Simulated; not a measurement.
# Al/MgO/V: predicting the conductance of a thicker barrier

**Method.** Plane waves with PAW datasets, PBE. Interfaces are relaxed in a short slab (with D3(BJ) where the barrier is layered), set between ideal electrode layers that go on as semi-infinite leads, and the zero-bias conductance G at 300 K comes from T(E) on a typed mesh. The error is the largest of the program's estimates from energy step, mesh, the leads' potential steps and neutrality; its separate bound for narrow resonances between the energies solved isn't counted and can be far larger. The lower electrode is Al (fcc 001), the upper V (bcc 001) and the barrier MgO (rock salt 001), on a net of side 3.005 Å; d is the distance between the electrodes' last planes.

The runs shown:

| planes in the barrier | d (Å) | G (S/m²) | error (%) | lead step (meV) |
| --- | --- | --- | --- | --- |
| 2 | 7.10 | 1.01e13 | 10 | 26 |
| 3 | 9.25 | 4.96e11 | 16 | 26 |
| 4 | 11.40 | 2.72e10 | 16 | 26 |
| 5 | 13.55 | 2.11e9 | 23 | 26 |
| 6 | 15.71 | 1.81e8 | 40 | 26 |
| 7 | 17.86 | 2.14e7 | 57 | 26 |

Q: A further run has 9 planes, d = 22.16 Å. Fit G ∝ exp(−βd) to the rows shown and predict its conductance.

Working: Take y = ln G: 29.94, 26.93, 24.03, 21.47, 19.01 and 16.88. The means are d = 12.48 Å and y = 23.04; Σ(Δd Δy) = −98.57 and Σ(Δd)² = 81.07, so the slope is −1.216 Å⁻¹ (β = 1.216 Å⁻¹). At d = 22.16 Å, y = 23.04 − 1.216 × 9.68 = 11.27, or G = 7.85e4 S/m².

Check: The run gave 7.66e5 S/m², with an error estimate of 75 % and a lead step of 26 meV. The prediction is 0.103 times that, too low by a factor of 9.8. Step by step the slopes are 1.40, 1.35, 1.19, 1.14, 0.99 and 0.77 Å⁻¹, falling with thickness. How much of this is a real bend and how much error of the rows wasn't traced.

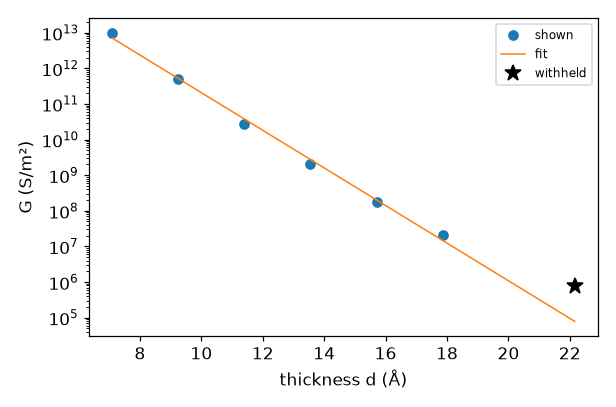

Fit and withheld run.

**Limits.** The interfaces are ideal, one cell wide, strained to a common net and relaxed from one registry with their symmetry kept. PBE's gaps are too small, so true decay constants are likely larger where the Fermi level lies deep in a gap. No spin-orbit coupling, phonons, disorder or image charges enter. The rows shown are chosen by tests on error estimates (under 100 to 120 %), lead steps (under 150 meV, though the program warns over 25), intact interfaces and, for fits, a steady trend in the rows shown; the data set holds 414 series of this kind, and not all pass.

Wall times in the study that this comes from, which may hold more runs than are used here (PBE, cutoff 420 eV), all on 4 threads of Arm Neoverse V1, shared host:

| run | formula | atoms | k-mesh | wall time |
| --- | --- | --- | --- | --- |
| cell relaxation | Al | 2 | 12×12×8 | 2.4 s |
| cell relaxation | V | 2 | 12×12×11 | 4.1 s |
| relaxation of atoms | MgAlVO | 16 | 8×8×1 | 1.9 min |
| SCF and transmission | Mg2Al11V11O2 | 26 | 10×10×1 | 3.8 min |
| SCF and transmission | Mg3Al11V11O3 | 28 | 10×10×1 | 3.9 min |
| SCF and transmission | Mg4Al11V11O4 | 30 | 10×10×1 | 4.2 min |
| SCF and transmission | Mg5Al11V11O5 | 32 | 10×10×1 | 4.6 min |
| SCF and transmission | Mg6Al11V11O6 | 34 | 10×10×1 | 5.1 min |
| SCF and transmission | Mg7Al11V11O7 | 36 | 10×10×1 | 5.5 min |
| SCF and transmission | Mg9Al11V11O9 | 40 | 10×10×1 | 6.3 min |
